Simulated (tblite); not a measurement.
**C$_{5}$H$_{10}$O$_{3}$Si: geometry relaxation (part 1 of 4)**

C$_{5}$H$_{10}$O$_{3}$Si, SMILES C=C[Si]1(OC)OCCO1, computed with GFN2-xTB geometry optimisation, gas phase (tblite 0.8.0).

It belongs to a series of runs on one base structure; here: constitutional isomer.

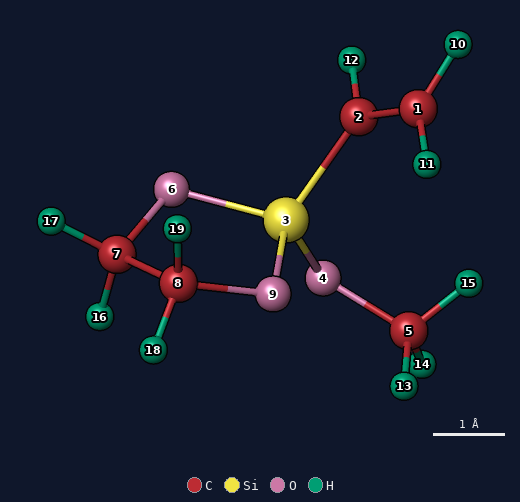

*The structure as given in the input (ball-and-stick view, seen at a tilt; atoms are numbered from 1 in the order of the input).*

## The input
```
{"job": {"kind": "relax", "xc": "GFN2-xTB", "basis": "xTB"}, "charge": 0, "multiplicity": 1}
C      0.902500     2.572400    -0.269200
C      0.752000     1.473200    -1.021200
Si     0.155600    -0.166300    -0.450600
O      1.332400    -1.308100    -0.375300
C      2.326000    -1.191500     0.643300
O     -1.123700    -0.718700    -1.407700
C     -2.159000    -1.138900    -0.516400
C     -2.055400    -0.253700     0.740600
O     -0.659300    -0.079700     1.016300
H      1.263400     3.493600    -0.705200
H      0.635100     2.597800     0.786500
H      1.017300     1.485900    -2.061100
H      1.885200    -1.228600     1.650400
H      3.020500    -2.035300     0.535200
H      2.904800    -0.260100     0.513900
H     -2.003900    -2.199000    -0.254500
H     -3.132700    -1.038800    -0.998700
H     -2.557300    -0.725200     1.597100
H     -2.513300     0.730400     0.569200
```

The first line tells a small driver script what to run in tblite; the rest is the geometry in Å.

Launch command:
```bash
OMP_NUM_THREADS=1 python <driver script> task.json out
```

## Log
```
step      E/eV     max force
  0    -811.05056    1.923
  1    -811.14879    1.108
  2    -811.18423    0.637
  3    -811.19799    0.271
  4    -811.20931    0.200
  5    -811.21393    0.173
  6    -811.22081    0.158
  7    -811.22406    0.151
  8    -811.22714    0.142
  9    -811.23018    0.133
 10    -811.23358    0.132
 11    -811.23647    0.125
 12    -811.23880    0.107
 13    -811.24091    0.112
 14    -811.24344    0.147
 15    -811.24642    0.171
 16    -811.24930    0.136
 17    -811.25162    0.108
 18    -811.25346    0.091
 19    -811.25504    0.088
 20    -811.25660    0.104
 21    -811.25813    0.094
 22    -811.25939    0.071
 23    -811.26039    0.071
 24    -811.26134    0.077
 25    -811.26233    0.070
 26    -811.26322    0.062
 27    -811.26404    0.081
 28    -811.26512    0.113
 29    -811.26681    0.122
 30    -811.26908    0.139
 31    -811.27142    0.116
 32    -811.27347    0.103
 33    -811.27550    0.125
 34    -811.27793    0.134
 35    -811.28075    0.144
 36    -811.28330    0.112
 37    -811.28506    0.095
 38    -811.28605    0.118
 39    -811.28743    0.116
 40    -811.28853    0.089
 41    -811.28973    0.068
 42    -811.29076    0.088
 43    -811.29228    0.103
 44    -811.29371    0.079
 45    -811.29490    0.074
 46    -811.29581    0.065
 47    -811.29656    0.066
 48    -811.29678    0.142
 49    -811.29761    0.056
 50    -811.29809    0.048
 51    -811.29912    0.067
 52    -811.29985    0.069
 53    -811.30073    0.069
 54    -811.30165    0.077
 55    -811.30255    0.084
 56    -811.30348    0.076
 57    -811.30436    0.064
 58    -811.30493    0.045
 59    -811.30532    0.059
 60    -811.30573    0.060
 61    -811.30674    0.074
 62    -811.30770    0.082
 63    -811.30870    0.076
 64    -811.30950    0.072
 65    -811.31040    0.087
 66    -811.31142    0.083
 67    -811.31229    0.065
 68    -811.31273    0.041
 69    -811.31298    0.034
 70    -811.31322    0.040
 71    -811.31349    0.033
 72    -811.31368    0.024
 73    -811.31379    0.023
 74    -811.31388    0.021
 75    -811.31399    0.025
 76    -811.31411    0.019
 77    -811.31419    0.019
 78    -811.31424    0.018
 79    -811.31429    0.015
 80    -811.31435    0.015
 81    -811.31440    0.016
 82    -811.31443    0.015
 83    -811.31445    0.013
 84    -811.31448    0.012
 85    -811.31452    0.014
 86    -811.31456    0.014
 87    -811.31459    0.012
 88    -811.31461    0.012
 89    -811.31463    0.011
 90    -811.31466    0.012
 91    -811.31470    0.016
 92    -811.31475    0.017
 93    -811.31481    0.018
 94    -811.31488    0.024
 95    -811.31499    0.025
 96    -811.31512    0.025
 97    -811.31524    0.021
 98    -811.31532    0.016
 99    -811.31539    0.017
100    -811.31544    0.015
101    -811.31550    0.015
102    -811.31554    0.015
103    -811.31557    0.012
104    -811.31560    0.016
105    -811.31563    0.014
106    -811.31565    0.011
107    -811.31567    0.011
108    -811.31568    0.008
```

## Trajectory as extended XYZ (Å, eV, eV/Å), 43 of the 109 frames kept, from step=0 to step=108
```
19
Properties=species:S:1:pos:R:3:forces:R:3 step=0 energy=-811.05056
C     0.9025    2.5724   -0.2692   -0.2000  -0.5940  -0.4380
C     0.7520    1.4732   -1.0212    0.2920   1.3350   0.4780
Si    0.1556   -0.1663   -0.4506   -1.2170  -1.4490   0.3400
O     1.3324   -1.3081   -0.3753    0.1620   0.4820   0.7090
C     2.3260   -1.1915    0.6433    0.2530  -0.1870  -0.2900
O    -1.1237   -0.7187   -1.4077    0.3210   0.0580   1.3390
C    -2.1590   -1.1389   -0.5164    0.4000   0.2300  -0.1330
C    -2.0554   -0.2537    0.7406    0.4110  -0.2030   0.1880
O    -0.6593   -0.0797    1.0163   -0.7740  -0.2140  -0.9300
H     1.2634    3.4936   -0.7052    0.0190  -0.0320   0.1290
H     0.6351    2.5978    0.7865    0.1190  -0.0810  -0.4260
H     1.0173    1.4859   -2.0611    0.1660   0.3090  -0.2670
H     1.8852   -1.2286    1.6504    0.0280   0.1450  -0.3870
H     3.0205   -2.0353    0.5352   -0.2430   0.1160  -0.0730
H     2.9048   -0.2601    0.5139   -0.3420  -0.2640   0.1020
H    -2.0039   -2.1990   -0.2545    0.0460   0.3110  -0.0340
H    -3.1327   -1.0388   -0.9987    0.1040   0.1140  -0.1240
H    -2.5573   -0.7252    1.5971    0.2970   0.0770  -0.0990
H    -2.5133    0.7304    0.5692    0.1590  -0.1530  -0.0860
19
Properties=species:S:1:pos:R:3:forces:R:3 step=3 energy=-811.19799
C     0.8984    2.5724   -0.2763   -0.0620  -0.1640  -0.1720
C     0.7529    1.4823   -1.0174   -0.0480  -0.0650  -0.0510
Si    0.1312   -0.1979   -0.4404    0.1590   0.2000   0.0910
O     1.3345   -1.2912   -0.3495   -0.0670   0.0160   0.1200
C     2.3329   -1.1957    0.6378    0.0530  -0.0170   0.0230
O    -1.1152   -0.7218   -1.3658    0.0150  -0.1480   0.0080
C    -2.1539   -1.1322   -0.5160   -0.1340  -0.0180   0.1060
C    -2.0511   -0.2600    0.7426   -0.2120  -0.0550  -0.0580
O    -0.6857   -0.0889    0.9899   -0.0290  -0.0690   0.0940
H     1.2651    3.4933   -0.6988    0.0630   0.0760   0.0300
H     0.6392    2.5937    0.7707    0.0070  -0.0480  -0.0640
H     1.0241    1.5022   -2.0669    0.0560   0.2080   0.0620
H     1.8877   -1.2222    1.6341    0.0210   0.0640  -0.0240
H     3.0137   -2.0362    0.5297   -0.0140  -0.1170  -0.1190
H     2.8929   -0.2677    0.5177   -0.0100   0.0580   0.0260
H    -2.0020   -2.1862   -0.2555   -0.0080   0.0510   0.0400
H    -3.1241   -1.0321   -1.0050    0.0910   0.1300  -0.1530
H    -2.5442   -0.7241    1.5964    0.1110  -0.0600   0.1110
H    -2.5061    0.7218    0.5652    0.0070  -0.0410  -0.0710
19
Properties=species:S:1:pos:R:3:forces:R:3 step=5 energy=-811.21393
C     0.8949    2.5676   -0.2860    0.0060   0.1120   0.0790
C     0.7497    1.4775   -1.0215    0.0280   0.0770  -0.1510
Si    0.1346   -0.1923   -0.4331   -0.1370  -0.0070   0.0420
O     1.3306   -1.2871   -0.3372   -0.0330  -0.0530   0.0010
C     2.3374   -1.1973    0.6384    0.0380  -0.0080  -0.0070
O    -1.1119   -0.7316   -1.3563    0.0890  -0.0520  -0.0060
C    -2.1603   -1.1322   -0.5109    0.0480  -0.0330  -0.0840
C    -2.0618   -0.2642    0.7406    0.0460  -0.0010   0.0950
O    -0.6934   -0.0949    0.9910    0.0080   0.0010   0.1170
H     1.2688    3.4962   -0.6952    0.0060  -0.0640   0.0070
H     0.6403    2.5894    0.7631   -0.0120  -0.0510  -0.0670
H     1.0293    1.5185   -2.0654    0.0330   0.0750  -0.0460
H     1.8899   -1.2171    1.6300    0.0390   0.0050   0.1160
H     3.0116   -2.0438    0.5209   -0.0240  -0.0340  -0.0760
H     2.8904   -0.2657    0.5200    0.0670   0.0400  -0.0010
H    -2.0027   -2.1814   -0.2528   -0.0800  -0.0880   0.0710
H    -3.1171   -1.0224   -1.0164   -0.0220   0.0850  -0.1490
H    -2.5351   -0.7279    1.6036   -0.0100  -0.0480   0.0980
H    -2.5050    0.7178    0.5599   -0.0910   0.0420  -0.0410
19
Properties=species:S:1:pos:R:3:forces:R:3 step=8 energy=-811.22714
C     0.8927    2.5697   -0.2915    0.0190  -0.0310  -0.0030
C     0.7478    1.4839   -1.0354   -0.0120   0.0200   0.0170
Si    0.1291   -0.1859   -0.4221    0.0570   0.0260  -0.0200
O     1.3221   -1.2864   -0.3239   -0.0030   0.0580   0.0410
C     2.3428   -1.1979    0.6398   -0.0360   0.0170   0.0110
O    -1.1002   -0.7484   -1.3482    0.0050  -0.0340   0.0290
C    -2.1623   -1.1359   -0.5142    0.0080   0.0010   0.0380
C    -2.0675   -0.2675    0.7481    0.0100  -0.0110  -0.0240
O    -0.6996   -0.0985    1.0049    0.0050   0.0710  -0.0500
H     1.2747    3.4947   -0.6924    0.0280   0.0400  -0.0220
H     0.6376    2.5790    0.7534   -0.0500  -0.0120   0.0630
H     1.0389    1.5421   -2.0748   -0.0110  -0.0320  -0.0570
H     1.9011   -1.2130    1.6382    0.1150  -0.0400   0.0170
H     3.0061   -2.0529    0.5038   -0.0280   0.0640   0.0010
H     2.8962   -0.2625    0.5211    0.0310  -0.0810  -0.0300
H    -2.0169   -2.1868   -0.2432   -0.1380  -0.0070  -0.0330
H    -3.1087   -1.0038   -1.0437    0.0850  -0.0050   0.0080
H    -2.5291   -0.7356    1.6197   -0.0500   0.0330  -0.0620
H    -2.5147    0.7149    0.5529   -0.0340  -0.0780   0.0770
19
Properties=species:S:1:pos:R:3:forces:R:3 step=10 energy=-811.23358
C     0.8943    2.5715   -0.2911    0.0010  -0.0540  -0.0580
C     0.7468    1.4909   -1.0438   -0.0100  -0.0510   0.0270
Si    0.1284   -0.1808   -0.4189    0.0750   0.1030  -0.0320
O     1.3175   -1.2822   -0.3150    0.0060   0.0560   0.0560
C     2.3424   -1.1966    0.6413    0.0360  -0.0060   0.0150
O    -1.0923   -0.7600   -1.3430   -0.0020  -0.0560   0.0400
C    -2.1606   -1.1384   -0.5148   -0.0410   0.0090   0.0790
C    -2.0670   -0.2696    0.7519   -0.0630  -0.0290  -0.0770
O    -0.7008   -0.0921    1.0094   -0.0250   0.0770  -0.1040
H     1.2799    3.4959   -0.6933    0.0080   0.0220   0.0450
H     0.6310    2.5722    0.7542   -0.0080   0.0180  -0.0240
H     1.0424    1.5499   -2.0860   -0.0530  -0.0380   0.0820
H     1.9185   -1.2156    1.6473    0.0630  -0.0190  -0.0070
H     3.0005   -2.0509    0.4949    0.0280  -0.0170   0.0060
H     2.9042   -0.2682    0.5183    0.0150  -0.0200  -0.0270
H    -2.0393   -2.1930   -0.2406   -0.0780   0.0390  -0.0680
H    -3.0978   -0.9944   -1.0581    0.0570   0.0000   0.0570
H    -2.5326   -0.7369    1.6227   -0.0050   0.0100  -0.0760
H    -2.5254    0.7075    0.5569   -0.0030  -0.0450   0.0680
19
Properties=species:S:1:pos:R:3:forces:R:3 step=13 energy=-811.24091
C     0.8959    2.5710   -0.2949   -0.0100   0.0380   0.0140
C     0.7451    1.4947   -1.0512    0.0050  -0.0060   0.0150
Si    0.1304   -0.1684   -0.4175   -0.0600  -0.0590   0.0150
O     1.3130   -1.2709   -0.2971    0.0250  -0.0100   0.0210
C     2.3485   -1.1964    0.6443    0.0860  -0.0180  -0.0020
O    -1.0813   -0.7808   -1.3311    0.0230  -0.0450  -0.0310
C    -2.1614   -1.1405   -0.5108   -0.0010  -0.0040  -0.0710
C    -2.0716   -0.2737    0.7503   -0.0080   0.0450   0.0160
O    -0.7075   -0.0747    1.0035   -0.0410   0.0780   0.0100
H     1.2866    3.4983   -0.6879   -0.0080  -0.0110   0.0430
H     0.6232    2.5662    0.7491    0.0200   0.0280  -0.0460
H     1.0408    1.5550   -2.0912   -0.0280  -0.0430   0.0220
H     1.9463   -1.2201    1.6579    0.0140   0.0080   0.0110
H     2.9983   -2.0530    0.4843    0.0630  -0.0720  -0.0040
H     2.9164   -0.2753    0.5121    0.0440   0.0490  -0.0020
H    -2.0741   -2.1976   -0.2444    0.0110  -0.0300  -0.0160
H    -3.0819   -0.9813   -1.0700   -0.1020   0.0450   0.0130
H    -2.5363   -0.7396    1.6194    0.0240  -0.0700   0.0090
H    -2.5402    0.6964    0.5678   -0.0590   0.0770  -0.0170
19
Properties=species:S:1:pos:R:3:forces:R:3 step=15 energy=-811.24642
C     0.8958    2.5717   -0.2993   -0.0090   0.0300   0.0440
C     0.7435    1.4955   -1.0538   -0.0150   0.0210   0.0190
Si    0.1288   -0.1620   -0.4150   -0.0420  -0.1550   0.0580
O     1.3122   -1.2617   -0.2791    0.0460  -0.0450   0.0110
C     2.3631   -1.1983    0.6470    0.0320   0.0030  -0.0120
O    -1.0708   -0.8037   -1.3240   -0.0040  -0.0170  -0.0480
C    -2.1641   -1.1422   -0.5127   -0.0110   0.0110  -0.0840
C    -2.0786   -0.2731    0.7483    0.0020   0.0590   0.0290
O    -0.7180   -0.0516    0.9976   -0.0340   0.0450   0.0660
H     1.2915    3.5002   -0.6783    0.0130   0.0290  -0.0430
H     0.6192    2.5649    0.7402   -0.0070   0.0200   0.0830
H     1.0358    1.5545   -2.0912    0.0200  -0.0410  -0.0900
H     1.9709   -1.2229    1.6663    0.0510   0.0130  -0.0270
H     3.0038   -2.0628    0.4754    0.0230   0.0210   0.0040
H     2.9305   -0.2762    0.5067    0.0510  -0.0190   0.0240
H    -2.1013   -2.2026   -0.2507    0.0310  -0.0040   0.0120
H    -3.0784   -0.9659   -1.0769   -0.1030   0.0450  -0.0200
H    -2.5360   -0.7490    1.6163    0.0410  -0.0580   0.0200
H    -2.5577    0.6943    0.5757   -0.0870   0.0420  -0.0470
19
Properties=species:S:1:pos:R:3:forces:R:3 step=18 energy=-811.25346
C     0.8946    2.5745   -0.3003   -0.0100  -0.0400   0.0060
C     0.7397    1.4965   -1.0548   -0.0160  -0.0210   0.0130
Si    0.1254   -0.1669   -0.4067    0.0530   0.0240   0.0130
O     1.3164   -1.2565   -0.2562   -0.0050  -0.0480  -0.0120
C     2.3851   -1.2001    0.6491   -0.0150   0.0110  -0.0100
O    -1.0596   -0.8333   -1.3195   -0.0280   0.0450   0.0390
C    -2.1709   -1.1417   -0.5213   -0.0440   0.0480   0.0380
C    -2.0895   -0.2670    0.7462   -0.0420  -0.0210  -0.0350
O    -0.7348   -0.0177    0.9950   -0.0150  -0.0430  -0.0250
H     1.2980    3.5048   -0.6715   -0.0220  -0.0330  -0.0600
H     0.6137    2.5665    0.7391    0.0060   0.0120   0.0520
H     1.0302    1.5470   -2.0969    0.0080  -0.0150   0.0290
H     2.0087   -1.2250    1.6738    0.0590   0.0150  -0.0030
H     3.0148   -2.0715    0.4657    0.0220   0.0600   0.0020
H     2.9552   -0.2801    0.5024    0.0470  -0.0420   0.0100
H    -2.1322   -2.2059   -0.2586    0.0000   0.0870   0.0080
H    -3.0842   -0.9425   -1.0861    0.0250   0.0070  -0.0280
H    -2.5305   -0.7660    1.6123    0.0300   0.0220  -0.0150
H    -2.5899    0.6944    0.5810   -0.0540  -0.0700  -0.0230
19
Properties=species:S:1:pos:R:3:forces:R:3 step=21 energy=-811.25813
C     0.8923    2.5724   -0.2983   -0.0020  -0.0090   0.0020
C     0.7356    1.4943   -1.0536    0.0250  -0.0390   0.0330
Si    0.1274   -0.1699   -0.3988   -0.0270   0.0280  -0.0190
O     1.3184   -1.2599   -0.2422   -0.0180   0.0220   0.0190
C     2.3980   -1.2000    0.6486    0.0280  -0.0090   0.0020
O    -1.0554   -0.8445   -1.3108    0.0010   0.0710  -0.0020
C    -2.1800   -1.1345   -0.5245    0.0290   0.0020  -0.0280
C    -2.1010   -0.2651    0.7421    0.0100  -0.0030   0.0220
O    -0.7486   -0.0025    0.9907    0.0000  -0.0200  -0.0190
H     1.2982    3.5012   -0.6767   -0.0550  -0.0760  -0.0110
H     0.6117    2.5690    0.7447    0.0350   0.0040  -0.0690
H     1.0285    1.5405   -2.0970   -0.0120   0.0030   0.0900
H     2.0423   -1.2236    1.6792    0.0010   0.0110   0.0320
H     3.0256   -2.0688    0.4589    0.0460  -0.0330  -0.0140
H     2.9786   -0.2882    0.5005   -0.0010   0.0380  -0.0480
H    -2.1528   -2.1964   -0.2613   -0.0280  -0.0020   0.0100
H    -3.0852   -0.9252   -1.0983    0.0320   0.0050  -0.0350
H    -2.5232   -0.7746    1.6093   -0.0430   0.0110   0.0210
H    -2.6205    0.6851    0.5803   -0.0200  -0.0020   0.0130
```

The GFN2-xTB geometry optimisation behind this (19 atoms in its input) took 0.73 s (wall time) on one thread of Arm Neoverse V2, with a peak memory of 0.18 GiB. The host was shared with other jobs.
